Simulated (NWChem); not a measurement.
## SnH3F: excited-state calculation

The run: excited-state calculation of SnH3F, SMILES [H][Sn]([H])([H])[F]. Method and program: CC2/SBKJC-VDZ, RHF, core potentials sbkjc ecp (NWChem 7.3.0).

The geometry comes from this level: GFN2-xTB.

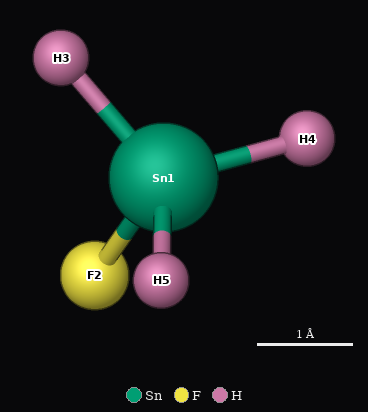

Figure 1. The structure as given in the input (ball-and-stick view, seen at an oblique angle; atoms are numbered from 1 in the order of the input). Sticks mark near contacts.

Input
```
start fh3sn
title "FH3Sn excited"
memory stack 880 mb heap 220 mb global 1100 mb

geometry noautosym nocenter noautoz
Sn    -0.002590     0.002420    -0.166930
F      0.011740    -0.019270     1.757340
H      1.619230     0.010970    -0.538180
H     -0.817750     1.408460    -0.512480
H     -0.810630    -1.402580    -0.539750
end

basis cartesian
Sn library "sbkjc vdz ecp"
F library "sbkjc vdz ecp"
H library "sbkjc vdz ecp"
end

ecp
Sn library "sbkjc ecp"
F library "sbkjc ecp"
end

scf
maxiter 60
direct
print low
end

tce
scf
cc2
maxiter 100
nroots 2
end

task tce energy
```

Launched with:
```bash
nwchem fh3sn.nw > fh3sn.out
```

What the program printed
```
Northwest Computational Chemistry Package (NWChem) 7.3.0
             --------------------------------------------------------

           Job information
           ---------------

    nwchem branch   = 7.3.0
    use scalapack   = T
    input           = fh3sn.nw
    prefix          = fh3sn.
    data base       = ./fh3sn.db
    status          = startup
    nproc           =        1

           Memory information
           ------------------

    heap     =     28835838 doubles =      220.0 Mbytes
    stack    =    115343355 doubles =      880.0 Mbytes
    global   =    144179200 doubles =     1100.0 Mbytes (distinct from heap & stack)
    total    =    288358393 doubles =     2200.0 Mbytes
    verify   = yes
    hardfail = no

           Directory information
           ---------------------

  0 permanent = .
  0 scratch   = .

                                NWChem Input Module
                                -------------------

                                   -------------

 Scaling coordinates for geometry "geometry" by  1.889725989
 (inverse scale =  0.529177249)

                             Geometry "geometry" -> ""
                             -------------------------

 Output coordinates in angstroms (scale by  1.889725989 to convert to a.u.)

  No.       Tag          Charge          X              Y              Z
 ---- ---------------- ---------- -------------- -------------- --------------
    1 Sn                  50.0000    -0.00259000     0.00242000    -0.16693000
    2 F                    9.0000     0.01174000    -0.01927000     1.75734000
    3 H                    1.0000     1.61923000     0.01097000    -0.53818000
    4 H                    1.0000    -0.81775000     1.40846000    -0.51248000
    5 H                    1.0000    -0.81063000    -1.40258000    -0.53975000

      Atomic Mass
      -----------

      Sn               117.901800
      F                 18.998400
      H                  1.007825

 Effective nuclear repulsion energy (a.u.)     177.1343838006

            Nuclear Dipole moment (a.u.)
            ----------------------------
        X                 Y               Z
 ---------------- ---------------- ----------------
    -0.0623420604    -0.0672364507    11.1099825458

            XYZ format geometry
            -------------------
     5
 geometry
 Sn                   -0.00259000     0.00242000    -0.16693000
 F                     0.01174000    -0.01927000     1.75734000
 H                     1.61923000     0.01097000    -0.53818000
 H                    -0.81775000     1.40846000    -0.51248000
 H                    -0.81063000    -1.40258000    -0.53975000

 ==============================================================================
                                internuclear distances
 ------------------------------------------------------------------------------
       center one      |      center two      | atomic units |  angstroms
 ------------------------------------------------------------------------------
    2 F                |   1 Sn               |     3.63667  |     1.92445
    3 H                |   1 Sn               |     3.14411  |     1.66379
    4 H                |   1 Sn               |     3.13993  |     1.66158
    5 H                |   1 Sn               |     3.14283  |     1.66311
 ------------------------------------------------------------------------------
                         number of included internuclear distances:          4
 ==============================================================================

 ==============================================================================
                                 internuclear angles
 ------------------------------------------------------------------------------
        center 1       |       center 2       |       center 3       |  degrees
 ------------------------------------------------------------------------------
    2 F                |   1 Sn               |   3 H                |   102.47
    2 F                |   1 Sn               |   4 H                |   102.78
    2 F                |   1 Sn               |   5 H                |   102.61
    3 H                |   1 Sn               |   4 H                |   115.31
    3 H                |   1 Sn               |   5 H                |   115.34
    4 H                |   1 Sn               |   5 H                |   115.46
 ------------------------------------------------------------------------------
                            number of included internuclear angles:          6
 ==============================================================================

                      Basis "ao basis" -> "" (cartesian)
                      -----
  [basis functions not shown]

 Summary of "ao basis" -> "" (cartesian)
 ------------------------------------------------------------------------------
       Tag                 Description            Shells   Functions and Types
 ---------------- ------------------------------  ------  ---------------------
 Sn                      sbkjc vdz ecp               4        8   2s2p
 F                       sbkjc vdz ecp               4        8   2s2p
 H                       sbkjc vdz ecp               2        2   2s

                 ECP       "ecp basis" -> "" (cartesian)
                -----
  [basis functions not shown]

                                 NWChem SCF Module
                                 -----------------

  ao basis        = "ao basis"
  functions       =    22
  atoms           =     5
  closed shells   =     7
  open shells     =     0
  charge          =   0.00
  wavefunction    = RHF
  input vectors   = atomic
  output vectors  = ./fh3sn.movecs
  use symmetry    = F
  symmetry adapt  = F

 Forming initial guess at       0.0s

 Starting SCF solution at       0.0s

       Final RHF  results
       ------------------

         Total SCF energy =    -28.852533012104
      One-electron energy =    -80.010271768490
      Two-electron energy =     35.112523333253
 Nuclear repulsion energy =     16.045215423133

        Time for solution =      0.1s

                   NWChem Extensible Many-Electron Theory Module
                   ---------------------------------------------

              ======================================================
                   This portion of the program was automatically
                  generated by a Tensor Contraction Engine (TCE).
                  The development of this portion of the program
                 and TCE was supported by US Department of Energy,
                Office of Science, Office of Basic Energy Science.
                      TCE is a product of Battelle and PNNL.
              ======================================================

            General Information
            -------------------
      Number of processors :     1
         Wavefunction type : Restricted Hartree-Fock
          No. of electrons :    14
           Alpha electrons :     7
            Beta electrons :     7
           No. of orbitals :    44
            Alpha orbitals :    22
             Beta orbitals :    22
        Alpha frozen cores :     0
         Beta frozen cores :     0
     Alpha frozen virtuals :     0
      Beta frozen virtuals :     0
         Spin multiplicity : singlet
    Number of AO functions :    22
       Number of AO shells :    14
        Use of symmetry is : off
      Symmetry adaption is : off
         Schwarz screening : 0.10D-09

          Correlation Information
          -----------------------
          Calculation type : CC2 calculations
   Perturbative correction : none
            Max iterations :      100
        Residual threshold : 0.10D-06
     T(0) DIIS level shift : 0.00D+00
     L(0) DIIS level shift : 0.00D+00
     T(1) DIIS level shift : 0.00D+00
     L(1) DIIS level shift : 0.00D+00
     T(R) DIIS level shift : 0.00D+00
     T(I) DIIS level shift : 0.00D+00
   CC-T/L Amplitude update :  5-th order DIIS
               Target root :     1
           Target symmetry : none
      Symmetry restriction : off
   Dipole & oscillator str : off
                I/O scheme : Global Array Library
        L-threshold :  0.10D-06
        EOM-threshold :  0.10D-06
 no EOMCCSD initial starts read in
 TCE RESTART OPTIONS
 READ_INT:   F
 WRITE_INT:  F
 READ_TA:    F
 WRITE_TA:   F
 READ_XA:    F
 WRITE_XA:   F
 READ_IN3:   F
 WRITE_IN3:  F
 SLICE:      F
 D4D5:       F
 quantumc:   F
 qrotation:  F
 pwtce:      F
 qducc:      F
 nacto:                         0
 nrotv:                         0
 nrot:                          0

            Memory Information
            ------------------
          Available GA space size is     144178716 doubles
          Available MA space size is     144174636 doubles

 Maximum block size        32 doubles

 tile_dim =     15

 Block   Spin    Irrep     Size     Offset   Alpha
 -------------------------------------------------
   1    alpha     a      7 doubles       0       1
   2    beta      a      7 doubles       7       1
   3    alpha     a     15 doubles      14       3
   4    beta      a     15 doubles      29       3

 Global array virtual files algorithm will be used

 Parallel file system coherency ......... OK

 Fock matrix recomputed
 1-e file size   =              484
 1-e file name   = ./fh3sn.f1

 tce_ao2e: fast2e=1
 half-transformed integrals in memory

 2-e (intermediate) file size =          601128
 2-e (intermediate) file name = ./fh3sn.v2i

 tce_mo2e: fast2e=1
 2-e integrals stored in memory

 2-e file size   =           377897
 2-e file name   = ./fh3sn.v2
 T1-number-of-tasks                    1

 t1 file size   =              105
 t1 file name   = ./fh3sn.t1
 t1 file handle =       -999
 T2-number-of-boxes                    2

 t2 file size   =            22050
 t2 file name   = ./fh3sn.t2
 t2 file handle =       -996

 CCSD iterations
 -----------------------------------------------------------------
 Iter          Residuum       Correlation     Cpu    Wall    V2*C2
 -----------------------------------------------------------------
    1   0.0247091717619  -0.1530338361884     0.0     0.0     0.0
    2   0.0027268157393  -0.1565742492828     0.0     0.0     0.0
    3   0.0049932189647  -0.1565111701534     0.0     0.0     0.0
    4   0.0011499631690  -0.1569068319850     0.0     0.0     0.0
    5   0.0012406635700  -0.1569398798603     0.0     0.0     0.0
 MICROCYCLE DIIS UPDATE:                    5                    5
    6   0.0001354881193  -0.1570545127206     0.0     0.0     0.0
    7   0.0000473286870  -0.1570626925197     0.0     0.0     0.0
    8   0.0000224513234  -0.1570652400795     0.0     0.0     0.0
    9   0.0000116973093  -0.1570650768987     0.0     0.0     0.0
   10   0.0000057167125  -0.1570655134119     0.0     0.0     0.0
 MICROCYCLE DIIS UPDATE:                   10                    5
   11   0.0000009978851  -0.1570656390497     0.0     0.0     0.0
   12   0.0000006283467  -0.1570657235723     0.0     0.0     0.0
   13   0.0000001818538  -0.1570657770630     0.0     0.0     0.0
   14   0.0000001521245  -0.1570657819005     0.0     0.0     0.0
   15   0.0000000545259  -0.1570657911357     0.0     0.0     0.0
 -----------------------------------------------------------------
 Iterations converged
 CC2  correlation energy / hartree =        -0.157065791135686
 CC2  total energy / hartree       =       -29.009598803240117

 Singles contributions

 Doubles contributions

 Ground-state symmetry is a

 =========================================
 =========================================
 Dim. of EOMCC iter. space      500

 x1 file size   =              105

 x2 file size   =            22050

 EOMCCSD SOLVER TYPE  1
  maxdiff =   0.54062551895593791

 No. of initial right vectors    2

 CC2 right-hand side iterations
 --------------------------------------------------------------
      Residuum       Omega / hartree  Omega / eV    Cpu    Wall
 --------------------------------------------------------------

 Iteration   1 using    2 trial vectors
   0.4430019022174   0.3594325918049    9.78066
   0.4435922826786   0.3598315793345    9.79152     0.0     0.0

 Iteration   2 using    4 trial vectors
   0.0737526839073   0.3066934640082    8.34556
   0.0738397167587   0.3069913764223    8.35366     0.0     0.0

 Iteration   3 using    6 trial vectors
   0.0952612152383   0.2977621501514    8.10252
   0.0953474993815   0.2980448617501    8.11022     0.0     0.0

 Iteration   4 using    8 trial vectors
   0.0575767792754   0.2826193658264    7.69047
   0.0577191390610   0.2828318358855    7.69625     0.0     0.0

 Iteration   5 using   10 trial vectors
   0.0604135186590   0.2793123598049    7.60048
   0.0605292223311   0.2795168066605    7.60604     0.0     0.0

 Iteration   6 using   12 trial vectors
   0.0246985900707   0.2733467492782    7.43815
   0.0247194985652   0.2735218555678    7.44291     0.0     0.0

 Iteration   7 using   14 trial vectors
   0.0079476089787   0.2744673312581    7.46864
   0.0079484992676   0.2746458046798    7.47350     0.0     0.0

 Iteration   8 using   16 trial vectors
   0.0060941907055   0.2740050173917    7.45606
   0.0060843975130   0.2741838246858    7.46092     0.0     0.0

 Iteration   9 using   18 trial vectors
   0.0020887431965   0.2740936422113    7.45847
   0.0020820558689   0.2742719509226    7.46332     0.0     0.0

 Iteration  10 using   20 trial vectors
   0.0009209169150   0.2741082524331    7.45887
   0.0009136350913   0.2742867416448    7.46373     0.0     0.0

 Iteration  11 using   22 trial vectors
   0.0008541018680   0.2740708046461    7.45785
   0.0008492572234   0.2742495654990    7.46271     0.0     0.0

 Iteration  12 using   24 trial vectors
   0.0003391036120   0.2740933697972    7.45846
   0.0003383913092   0.2742720538278    7.46333     0.0     0.0

 Iteration  13 using   26 trial vectors
   0.0000876196547   0.2740854457580    7.45825
   0.0000883780118   0.2742641117823    7.46311     0.0     0.0

 Iteration  14 using   28 trial vectors
   0.0000520530035   0.2740861771950    7.45827
   0.0000525027681   0.2742648513963    7.46313     0.0     0.0

 Iteration  15 using   30 trial vectors
   0.0000231347148   0.2740858801392    7.45826
   0.0000232339817   0.2742645538809    7.46312     0.0     0.0

 Iteration  16 using   32 trial vectors
   0.0000085408128   0.2740858958318    7.45826
   0.0000088653837   0.2742645709616    7.46312     0.0     0.0

 Iteration  17 using   34 trial vectors
   0.0000058258357   0.2740859932892    7.45826
   0.0000062540951   0.2742646745647    7.46312     0.0     0.0

 Iteration  18 using   36 trial vectors
   0.0000020196837   0.2740859746804    7.45826
   0.0000023570934   0.2742646537707    7.46312     0.0     0.0

 Iteration  19 using   38 trial vectors
   0.0000012096816   0.2740859979494    7.45826
   0.0000016106125   0.2742646811045    7.46312     0.0     0.0

 Iteration  20 using   40 trial vectors
   0.0000007203177   0.2740860033654    7.45826
   0.0000010968663   0.2742646872392    7.46313     0.0     0.0

 Iteration  21 using   42 trial vectors
   0.0000003992050   0.2740859986334    7.45826
   0.0000006038654   0.2742646775306    7.46312     0.0     0.0

 Iteration  22 using   44 trial vectors
   0.0000001869445   0.2740860030650    7.45826
   0.0000002867157   0.2742646838417    7.46312     0.0     0.0

 Iteration  23 using   46 trial vectors
   0.0000001217334   0.2740860010234    7.45826
   0.0000001932889   0.2742646793269    7.46312     0.0     0.0

 Iteration  24 using   48 trial vectors
   0.0000000479086   0.2740860011704    7.45826
   0.0000000731552   0.2742646796889    7.46312     0.0     0.0
 --------------------------------------------------------------
 Iterations converged
 ------------------

 Excitation energy / hartree =        0.274086001170388
                   / eV      =        7.458262743312488
 largest EOMCCSD amplitudes: R1 and R2

 Singles contributions
     8a   (alpha) ---     3a   (alpha)        0.1427820096
     8a   (alpha) ---     4a   (alpha)        0.5093119743
     8a   (alpha) ---     7a   (alpha)       -0.7073943374
    11a   (alpha) ---     4a   (alpha)        0.1474021788
    14a   (alpha) ---     4a   (alpha)        0.1046587202
    14a   (alpha) ---     7a   (alpha)       -0.1455260814

 Doubles contributions
 ------------------

 Excitation energy / hartree =        0.274264679688941
                   / eV      =        7.463124835255386
 largest EOMCCSD amplitudes: R1 and R2

 Singles contributions
     8a   (alpha) ---     3a   (alpha)        0.5102202554
     8a   (alpha) ---     4a   (alpha)       -0.1429091571
     8a   (alpha) ---     6a   (alpha)       -0.7064483592
    11a   (alpha) ---     3a   (alpha)        0.1476842761
    14a   (alpha) ---     3a   (alpha)        0.1049335578
    14a   (alpha) ---     6a   (alpha)       -0.1450102144

 Doubles contributions

 Task  times  cpu:        0.8s     wall:        0.8s
 Total times  cpu:        0.8s     wall:        0.8s
```

Summary

```tsv
quantity	value
outcome	converged
total energy	−29.009599 hartree
SCF energy	−28.852533 hartree
correlation energy	−0.157066 hartree
basis functions	22
hardware	1 thread of Intel Xeon (Granite Rapids), 16 GiB of memory available, shared host
wall time	1.3 s
peak memory	0.12 GiB
```

The record of the run, not the program, notes: roots carry no spin label and some may be missed.
